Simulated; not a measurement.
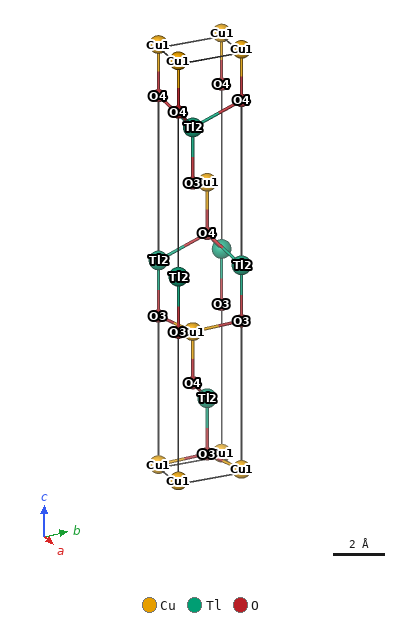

Figure 1. The input geometry (ball-and-stick view of the cell 3 times as large as that of the calculation, set on its symmetry axes, seen slightly off an axis; atoms are numbered from 1 in the order of the input). An atom can appear more than once, as a periodic image.

# Single-point calculation of TlCuO2

System: TlCuO2 (R3m, 4 atoms in the cell).
Method: independent-particle optics of r2SCAN bands, plane waves, PAW, no spin polarisation.

The structure was built on a prototype by a generator; it need not be a known phase. The geometry comes from this level: r2SCAN. Figures and captions count atoms from 1; the log counts them from 0 in places.

### Input
```yaml
crystal:
  lattice:
    - [1.7204907503, 0.9933257978, 5.6645198955]
    - [-1.7204907503, 0.9933257978, 5.6645198955]
    - [0.0, -1.9866515956, 5.6645198955]
  atoms:
    - { symbol: Cu, position: [1.0079880049, 0.0079880049, 0.0079880049] }
    - { symbol: Tl, position: [0.4939230893, 0.4939230893, 0.4939230893] }
    - { symbol: O, position: [0.3618097096, 0.3618097096, 0.3618097096] }
    - { symbol: O, position: [0.8862791962, 0.8862791962, 0.8862791962] }
kpoints:
  mp_grid: { grid: [6, 6, 6] }
hamiltonian:
  xc: r2scan
scf:
  occupations: { method: fermi_dirac, width: 0.02 }
output:
  optics:
    e_range: [0, 12]
    de: 0.05
    sigma: 0.1
    bands: { spectra_wanted_up_to: 12 }
```

Machine: 4 threads of Arm Neoverse V1, 24 GiB of memory available, shared host.

Launched with:
```bash
dft run input.yaml --threads 4 --pin off --max-ram 3686MiB --backend cpu --events-out ev --progress --plain --runs-dir out
```

### Log
```
basis.fft_grid_basis auto: the FFT boxes are laid along the combinations [[1, 0, -1], [0, 1, -1], [0, 0, 1]] of the cell's own vectors, 3.441, 3.441 and 6.003 Å long. The dense box has 27×27×45 points. Along the cell's own vectors, as sized, it would have 45×45×45, 2.78 times as many. Of the 6 symmetry operations that the crystal satisfies within crystal.symmetry.tolerance (time reversal apart; of a slab, those that keep its plane) the dense box along the cell's own vectors carries 6, and the one as laid loses 4 of those. basis.fft_grid_basis: typed keeps the cell's own vectors: state it where this run's energies or levels are differenced outside the engine with another run's, or held beside a run that keeps those vectors.
Engine: dft, aarch64-unknown-linux-gnu
Pseudopotentials: kind: paw
Pseudopotential: Cu, paw, valence charge 19, recommended cutoff 500 eV (meta_gga), Cu.paw
Pseudopotential: Tl, paw, valence charge 13, recommended cutoff 500 eV (meta_gga), Tl.paw
Pseudopotential: O, paw, valence charge 6, recommended cutoff 500 eV (meta_gga), O.paw
Functional definition: r2SCAN
  parameter k0 = 0.174
  parameter k1 = 0.065
  parameter a1 = 4.9479
  exchange = r2scan_x(k0 = k0, k1 = k1, a1 = a1)
  correlation = r2scan_c
Crystal: 4 atoms, lattice volume = 58.084 Å³
Basis set: ecut = 500 eV, 1479 PW (Γ), FFT grids on a1−a3, a2−a3, a3, exchange–correlation on 108×108×180 points (64 copies of the dense FFT grid, shifted against one another)
Bands: 27, of which v1, the nominal top of the filled ones, is band 22 counted from 1 (21 counted from 0)
Symmetry: 6 space group operations
Space group: R3m (ITA 160), of the structure as read, at distance tolerance 3.9e-5 Å
k-points: 32 of 216 (time reversal used)
Non-local potential: Cu, projectors of the file, l = 0: 3, l = 1: 2, l = 2: 3, l = 3: 1
Non-local potential: Tl, projectors of the file, l = 0: 2, l = 1: 2, l = 2: 2, l = 3: 1
Non-local potential: O, projectors of the file, l = 0: 2, l = 1: 2, l = 2: 1
PAW form: soft (Blöchl's): semilocal exchange-correlation on the pseudo side does not see the compensation charge
PAW frozen core: Cu, regenerated for the run's functional (the file was generated under x = pbe(κ = 0.804, μ = 0.2195149727645171), c = pbe(β = 0.06672455060314922))
PAW frozen core: Tl, regenerated for the run's functional (the file was generated under x = pbe(κ = 0.804, μ = 0.2195149727645171), c = pbe(β = 0.06672455060314922))
PAW frozen core: O, regenerated for the run's functional (the file was generated under x = pbe(κ = 0.804, μ = 0.2195149727645171), c = pbe(β = 0.06672455060314922))
PAW one-centre angular grid: Cu, 590 points (default); XC on 160 Gauss nodes
PAW one-centre angular grid: Tl, 590 points (default); XC on 160 Gauss nodes
PAW one-centre angular grid: O, 302 points (default); XC on 160 Gauss nodes
Initial density: superposition of atomic densities (neutral atoms: chi_scale 0, normalization atom), corrected by the library's trained network
Initial wavefunctions: pseudopotential atomic-orbital guess
Functional: x = r2scan, c = r2scan; τ floored in thin density (d = 2e-4 eV/Å³)
SCF iter   1: F=—  HF=-19223.772493 eV  |F-HF|=—  |Δ(HF+E_count)|=         —  Δρ=2.43e-2  dr2=2.53e-1  dr2_τ=8.93e-2  ethr=1.77e-3  ⟨swp⟩=5.8  Hψ=3631  notcnv=0
preconditioner: auto → LDOS  [metal: Δε(μ)=0.013 eV  Ē_g=12.924 eV  σ=0.020 eV  W_gap=0.16  n_scr=22 (ndim 8)  ℏωp=29.2 eV  f_vac=0.060  D(μ)=4.70/eV (n_scr^D=60)  β→1.0]
SCF iter   2: F=—  HF=-19223.793781 eV  |F-HF|=—  |Δ(HF+E_count)|=   2.13e-2  Δρ=1.08e-2  dr2=3.85e-2  dr2_τ=3.88e-3  ethr=5.74e-4  ⟨swp⟩=2.0  Hψ=1731  notcnv=0  defer=14
SCF iter   3: F=—  HF=-19223.786456 eV  |F-HF|=—  |Δ(HF+E_count)|=   7.32e-3  Δρ=1.28e-2  dr2=7.53e-2  dr2_τ=4.37e-4  ethr=8.74e-5  ⟨swp⟩=2.2  Hψ=1717  notcnv=0  defer=14
SCF iter   4: F=—  HF=-19223.783433 eV  |F-HF|=—  |Δ(HF+E_count)|=   3.02e-3  Δρ=1.03e-2  dr2=4.51e-2  dr2_τ=4.09e-4  ethr=8.74e-5  ⟨swp⟩=1.3  Hψ=945  notcnv=0  defer=14
SCF iter   5: F=—  HF=-19223.778692 eV  |F-HF|=—  |Δ(HF+E_count)|=   4.74e-3  Δρ=5.37e-3  dr2=1.30e-2  dr2_τ=1.27e-4  ethr=8.74e-5  ⟨swp⟩=2.1  Hψ=1151  notcnv=0  defer=12
SCF iter   6: F=—  HF=-19223.777653 eV  |F-HF|=—  |Δ(HF+E_count)|=   1.04e-3  Δρ=2.74e-3  dr2=3.67e-3  dr2_τ=6.56e-5  ethr=2.94e-5  ⟨swp⟩=1.8  Hψ=960  notcnv=0  defer=12
SCF iter   7: F=—  HF=-19223.777344 eV  |F-HF|=—  |Δ(HF+E_count)|=   3.09e-4  Δρ=2.04e-3  dr2=1.90e-3  dr2_τ=2.65e-5  ethr=8.34e-6  ⟨swp⟩=1.0  Hψ=852  notcnv=0  defer=12
SCF iter   8: F=—  HF=-19223.777118 eV  |F-HF|=—  |Δ(HF+E_count)|=   2.27e-4  Δρ=3.58e-4  dr2=9.97e-5  dr2_τ=2.99e-6  ethr=4.32e-6  ⟨swp⟩=1.1  Hψ=860  notcnv=0  defer=12
SCF iter   9: F=—  HF=-19223.777116 eV  |F-HF|=—  |Δ(HF+E_count)|=   2.20e-6  Δρ=7.10e-5  dr2=3.86e-6  dr2_τ=5.55e-7  ethr=2.27e-7  ⟨swp⟩=2.3  Hψ=1166  notcnv=0  defer=12
SCF iter  10: F=—  HF=-19223.777103 eV  |F-HF|=—  |Δ(HF+E_count)|=   1.29e-5  Δρ=3.88e-5  dr2=1.06e-6  dr2_τ=2.12e-8  ethr=8.78e-9  ⟨swp⟩=2.1  Hψ=1211  notcnv=0  defer=12
SCF iter  11: F=—  HF=-19223.777103 eV  |F-HF|=—  |Δ(HF+E_count)|=   1.60e-8  Δρ=1.36e-5  dr2=1.15e-7  dr2_τ=2.83e-9  ethr=2.40e-9  ⟨swp⟩=1.0  Hψ=852  notcnv=0  defer=12
SCF iter  12: F=—  HF=-19223.777103 eV  |F-HF|=—  |Δ(HF+E_count)|=   1.61e-9  Δρ=3.23e-6  dr2=4.72e-9  dr2_τ=1.83e-10  ethr=2.61e-10  ⟨swp⟩=2.4  Hψ=1229  notcnv=0  defer=12
SCF iter  13: F=—  HF=-19223.777103 eV  |F-HF|=—  |Δ(HF+E_count)|=  8.00e-10  Δρ=5.16e-7  dr2=1.37e-10  dr2_τ=1.01e-11  ethr=1.07e-11  ⟨swp⟩=2.8  Hψ=1405  notcnv=0  defer=12
SCF iter  14: F=—  HF=-19223.777103 eV  |F-HF|=—  |Δ(HF+E_count)|=  8.00e-11  Δρ=2.92e-7  dr2=3.86e-11  dr2_τ=2.32e-12  ethr=1.00e-12  ⟨swp⟩=1.4  Hψ=921  notcnv=0  defer=12
SCF iter  15: F=-19223.777103 eV  HF=-19223.777103 eV  |F-HF|=1.09e-11  |Δ(HF+E_count)|=  3.64e-12  Δρ=5.39e-8  dr2=1.37e-12  dr2_τ=1.96e-13  ethr=1.00e-12  ⟨swp⟩=2.9  Hψ=2058  notcnv=0
SCF 1 converged in 15 iterations: F = -19223.777103 eV  dr2 = 1.37e-12
  greatest PAW one-centre occupation: 1.000 electrons in one spin orbital (limit 2), on the Cu atom at site 0 (counted from 0), in its partial waves of l = 0
```

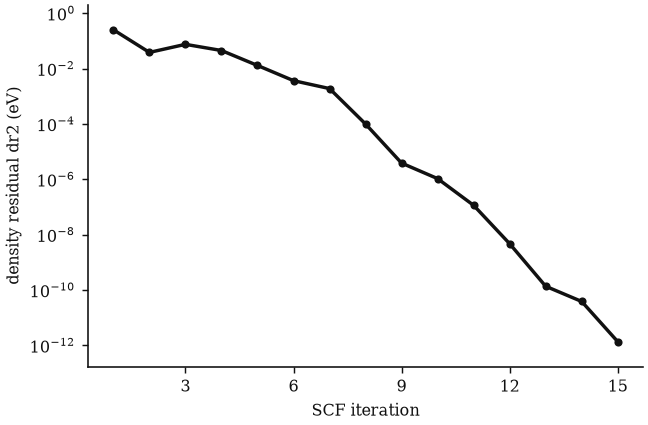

Figure 2. Convergence of the self-consistent field: density residual dr2 against the SCF iteration. The residual falls almost steadily, with no more than small rises.

```
NSCF: frozen V_eff on 32 k-points
Optics k sum: 0 of 32 k-points
Optics k sum: 2 of 32 k-points
Optics k sum: 4 of 32 k-points
Optics k sum: 5 of 32 k-points
Optics k sum: 7 of 32 k-points
Optics k sum: 8 of 32 k-points
Optics k sum: 10 of 32 k-points
Optics k sum: 12 of 32 k-points
Optics k sum: 13 of 32 k-points
Optics k sum: 15 of 32 k-points
Optics k sum: 16 of 32 k-points
Optics k sum: 18 of 32 k-points
Optics k sum: 20 of 32 k-points
Optics k sum: 21 of 32 k-points
Optics k sum: 23 of 32 k-points
Optics k sum: 24 of 32 k-points
Optics k sum: 26 of 32 k-points
Optics k sum: 28 of 32 k-points
Optics k sum: 29 of 32 k-points
Optics k sum: 31 of 32 k-points
Optics k sum: 32 of 32 k-points
Optics k sum: 0 of 32 k-points
Optics k sum: 2 of 32 k-points
Optics k sum: 4 of 32 k-points
Optics k sum: 5 of 32 k-points
Optics k sum: 7 of 32 k-points
Optics k sum: 8 of 32 k-points
Optics k sum: 10 of 32 k-points
Optics k sum: 12 of 32 k-points
Optics k sum: 13 of 32 k-points
Optics k sum: 15 of 32 k-points
Optics k sum: 16 of 32 k-points
Optics k sum: 18 of 32 k-points
Optics k sum: 20 of 32 k-points
Optics k sum: 21 of 32 k-points
Optics k sum: 23 of 32 k-points
Optics k sum: 24 of 32 k-points
Optics k sum: 26 of 32 k-points
Optics k sum: 28 of 32 k-points
Optics k sum: 29 of 32 k-points
Optics k sum: 31 of 32 k-points
Optics k sum: 32 of 32 k-points
Optics k sum: 0 of 32 k-points
Optics k sum: 2 of 32 k-points
Optics k sum: 4 of 32 k-points
Optics k sum: 5 of 32 k-points
Optics k sum: 7 of 32 k-points
Optics k sum: 8 of 32 k-points
Optics k sum: 10 of 32 k-points
Optics k sum: 12 of 32 k-points
Optics k sum: 13 of 32 k-points
Optics k sum: 15 of 32 k-points
Optics k sum: 16 of 32 k-points
Optics k sum: 18 of 32 k-points
Optics k sum: 20 of 32 k-points
Optics k sum: 21 of 32 k-points
Optics k sum: 23 of 32 k-points
Optics k sum: 24 of 32 k-points
Optics k sum: 26 of 32 k-points
Optics k sum: 28 of 32 k-points
Optics k sum: 29 of 32 k-points
Optics k sum: 31 of 32 k-points
Optics k sum: 32 of 32 k-points
Optics k sum: 0 of 32 k-points
Optics k sum: 2 of 32 k-points
Optics k sum: 4 of 32 k-points
Optics k sum: 5 of 32 k-points
Optics k sum: 7 of 32 k-points
Optics k sum: 8 of 32 k-points
Optics k sum: 10 of 32 k-points
Optics k sum: 12 of 32 k-points
Optics k sum: 13 of 32 k-points
Optics k sum: 15 of 32 k-points
Optics k sum: 16 of 32 k-points
Optics k sum: 18 of 32 k-points
Optics k sum: 20 of 32 k-points
Optics k sum: 21 of 32 k-points
Optics k sum: 23 of 32 k-points
Optics k sum: 24 of 32 k-points
Optics k sum: 26 of 32 k-points
Optics k sum: 28 of 32 k-points
Optics k sum: 29 of 32 k-points
Optics k sum: 31 of 32 k-points
Optics k sum: 32 of 32 k-points
WARN: output.optics: on 1 of the rows wanted, those up to 12.000 eV, the energy-loss function is not bounded in the bands left out, and is left empty along some axis. In full: what the bands over the 42 summed would add to eps1, eps2 and the energy-loss function is held between a lower and an upper bound (10 Lanczos steps). eps1, eps2 and their loss function (loss_summed_bands) are given on every row as the summed bands alone make them. Along an axis, on a row where the two bounds hold the loss function to about 1 % of the greater of itself and 0.5 % of |1/eps|, its cell (loss_completed) is given, with the completed eps1 and eps2 that it is formed of (a cell that is left empty reads nan in the table and null in the record). The two bounds hold it so along every axis on 239 of the 240 rows up to 12.000 eV; on the other 1, the lowest at 0.050 eV, those cells are left empty along some axis; the steps ended with no row wanted left that a further step could bound, as where the summed bands' own error is too great, or, of a sum inside the cells of its k-points, where these part, or are assumed to part, too far in what the bands left out add (a denser output.optics.nscf_kmesh narrows that). The run works to bound the rows up to 12.000 eV and no higher ones: a peak of the loss function over that energy may be left empty with no warning. To have the run work for it, set output.optics.bands.spectra_wanted_up_to to a higher energy. perfect_screening_sum, loss_f_sum_n_eff and, beside carriers, perfect_screening_limit are those of loss_summed_bands: over the bounded function the two sums would run over rows that are not all bounded, and lack what the bands left out lay past the top of the energy grid. Bounded is said of the bands left out alone, which are those that the basis at basis.ecutwfc holds: it says nothing of that cutoff, of the k-point mesh, of what the sum inside its cells errs by (eps2_relative_error), of the factors of all_electron_strengths, nor of how far the SCF is converged. The bands left out are taken at the k-points, and what their mean over the points' cells stands off that by is in neither bound: the run's estimate of it, which the test of a row counts in, is 0.20 % of |eps| at the most among the values given; where the mean stood off by over 0.5 % the points' spread read 0.1 to 3 times that
SCF converged after 15 iterations
Free energy (F): -19223.777103 eV
Harris-Foulkes:  -19223.777103 eV  (|F-HF|=1.09e-11)
Internal energy: -19223.770215 eV  (E = F + TS)
E sigma→0 (E₀):  -19223.773659 eV
Entropy (-TS):   -0.006888 eV (-1.722 meV/atom)
Fermi energy:    9.780384 eV
--- Per-component energies (eV) ---
  E_band       = -501.516517
  E_kinetic    = 986.041328
  E_local      = -6967.313220  (includes V_loc(G=0)·N_el)
  E_nonlocal   = 818.042719
  E_hartree    = 2988.489503
  E_xc         = -442.432546
  E_vxc        = -482.824275  (∫ρ·V_xc dr)
  E_paw        = -12202.807769  (= ΣΔE_a)
  E_vpaw       = -865.923290  (= ΣTr[D̂ρ^β])
  E_aug_tail   = 0.002070  (compensation charges beyond the density's cutoff)
  E_vtau       = 33.479204  (kinetic-family band-sum trace: ∫τ·v_τ [+ j·A + Jᵃ·Aᵃ] dr)
  E_ewald      = -4404.467072
  E_core_change = 0.674771  (= ΣΔE_core)
  E_smearing   = -0.006888  (= −TS)
  E_closure    = -0.000000  (closes the sum)
  Σ components = -19223.777103   (vs F -19223.777103, Δ=0.00e0)
--- Band table (eV; the first three rows and the last of 32) ---
  k-point 0: bands = ["-105.7138", "-61.5710", "-61.5710", "-61.5380", "-10.7120", "-9.9225", "-2.6504", "-2.6504", "-2.3654", "-2.0625", "-2.0625", "2.0356", "4.8692", "4.8692", "5.8127", "6.5771", "6.5771", "7.0069", "8.1105", "8.1105", "9.2899", "10.0647", "10.0647", "12.7851", "15.3248", "20.0217", "20.0217"]
  k-point 1: bands = ["-105.7138", "-61.5715", "-61.5712", "-61.5380", "-10.6329", "-9.8769", "-2.6157", "-2.5275", "-2.2842", "-2.0762", "-2.0747", "2.2588", "4.6275", "4.9758", "5.3643", "5.8784", "6.4009", "8.0014", "8.1146", "8.1476", "9.1656", "9.7854", "9.8019", "13.5997", "15.6575", "17.4669", "19.5590"]
  k-point 2: bands = ["-105.7137", "-61.5725", "-61.5714", "-61.5379", "-10.4812", "-9.7821", "-2.5764", "-2.3466", "-2.0982", "-2.0124", "-1.9903", "2.6139", "4.2658", "4.4765", "5.2004", "5.5920", "6.0511", "8.1022", "8.1213", "8.4554", "8.7641", "9.2067", "10.2253", "13.9373", "15.7965", "16.5637", "18.8878"]
  k-point 31: bands = ["-105.7138", "-61.5710", "-61.5710", "-61.5380", "-10.6423", "-9.9927", "-2.6497", "-2.6497", "-2.4746", "-2.0601", "-2.0601", "2.2003", "4.8594", "4.8594", "5.3679", "6.5324", "6.5324", "8.0226", "8.1772", "8.1772", "9.4656", "10.0406", "10.0406", "11.4016", "16.8998", "18.8878", "20.2386"]
```

### Key numbers

| quantity | value |
| --- | --- |
| outcome | converged |
| space group (tolerance 0.01 Å) | R3m (160) |
| electrons treated | 44 |
| free energy | −19223.7771 eV |
| Fermi energy | 9.780 eV |
| band gap | none (metallic) |
| wall time | 2.3 min (CPU time 9 min) |
| peak memory | 1 GiB |

### Remarks

Notes on the run: the optical spectrum is taken on partly filled bands. The run has no spin polarisation, so a magnetic state may lie lower. Spin–orbit coupling is left out, which matters for Tl.
